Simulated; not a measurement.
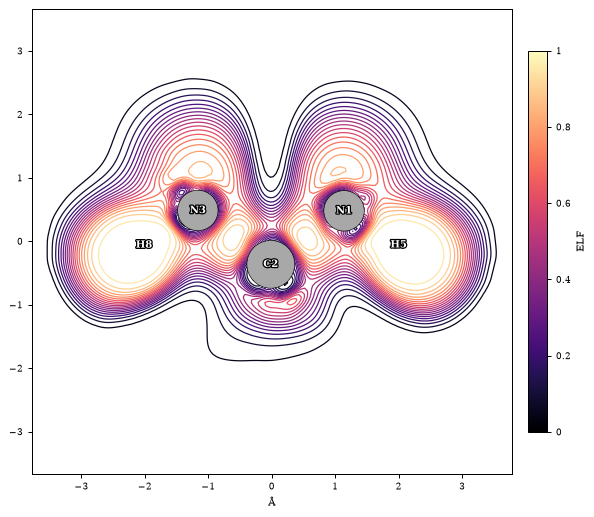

Figure. CH$_{6}$N$_{2}$O (SMILES NC(N)O). ELF on the plane of atoms C2, N1 and H5. Grey discs cover the atomic cores.

Geometry: PBE0-D4/def2-TZVP.

Theory: RKS PBE0-D4/def2-TZVPP.

The calculation's input:

```
crystal:
  periodic: [false, false, false]
  atoms:
    - {symbol: N, position_ang: [-1.217981, 0.344460, -0.191909]}
    - {symbol: C, position_ang: [0.123707, -0.148962, -0.172626]}
    - {symbol: N, position_ang: [0.402354, -0.578773, 1.163584]}
    - {symbol: O, position_ang: [1.137389, 0.803303, -0.458622]}
    - {symbol: H, position_ang: [-1.500789, 0.628827, -1.120000]}
    - {symbol: H, position_ang: [-1.292507, 1.134646, 0.438733]}
    - {symbol: H, position_ang: [0.181610, -0.947696, -0.934149]}
    - {symbol: H, position_ang: [1.345326, -0.933656, 1.238239]}
    - {symbol: H, position_ang: [-0.258362, -1.287350, 1.449342]}
    - {symbol: H, position_ang: [1.162353, 0.934000, -1.409591]}
basis:
  gaussian: {orbitals: def2-TZVPP}
hamiltonian: {xc: pbe0, dispersion: d4}
output: {orbitals: {seedname: orbitals}}
```

Launched as:

```sh
dft run in.yaml --threads 2 --pin off --events-out ev --progress --plain --max-ram 4352MiB
```

Question: What does the map show?

Answer: The plane passes through N, C and H nuclei.
C–N (1.43 Å): the ELF peaks at about 0.95 between the atoms (localised, covalent bonding).
N–H (1.01 Å): the ELF climbs to about 1 towards the hydrogen, as it does in any bond to H (an ordinary covalent bond to hydrogen).

Timing: the PBE0-D4/def2-TZVPP single point behind this (10 atoms in its input) needed 2.1 s (wall time) on 2 threads of AMD EPYC 9B14. The host was shared with other jobs. The program was a development build.
